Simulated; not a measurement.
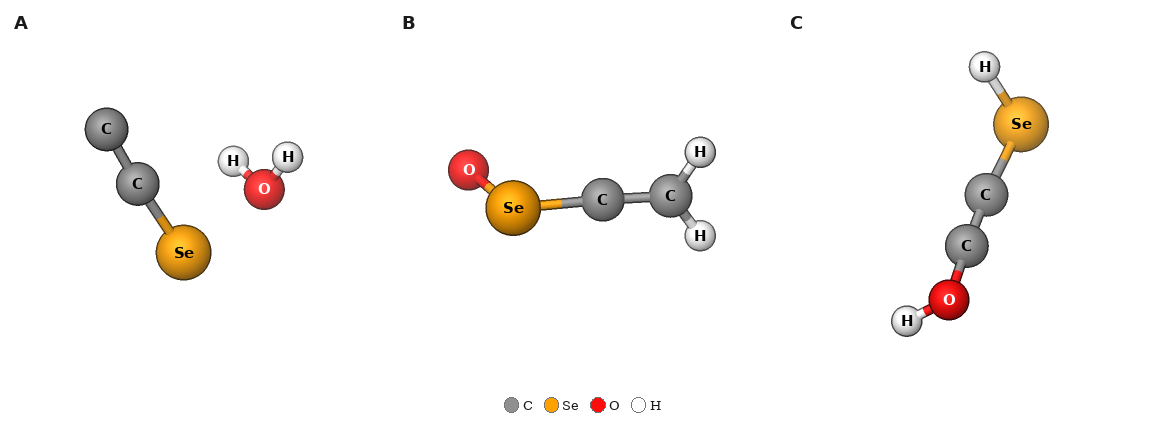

3 stationary structures of one formula. Geometries: PBE0-D4/def2-TZVP. Electronic energies: B3LYP-D4/def2-TZVPP, without zero-point energy. No frequency run is at hand to confirm each as a minimum.

Which structure is the most stable?

Answer. C is lowest; B lies 70.5 kJ/mol above it (Cs), A lies 251.8 kJ/mol above it (Cs).

Cost: 3 timed runs behind this (B3LYP-D4/def2-TZVPP) took 0.95 to 2.2 s of wall time each, on 2 threads of AMD EPYC 9R45 or Intel Xeon 6975P-C. Shared hosts; development build.
